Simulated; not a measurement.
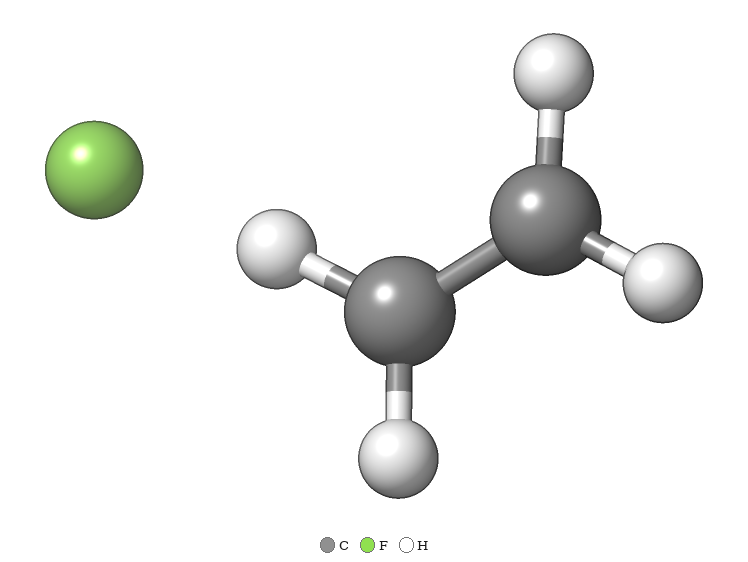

State: charge −1, singlet. Computed geometry: PBE-D4/def2-SVPD optimisation. No frequency run is at hand to confirm it as a minimum. Method: RKS PBE-D4/def2-SVPD.

Computed properties:

The species is C2H4F(-).
- dispersion correction: −7.6 kJ/mol

Cost: the run behind this (7 atoms in its input) needed 25 s on 2 threads of Arm Neoverse V1. The host was shared, so the time is rough. The program was a development build.
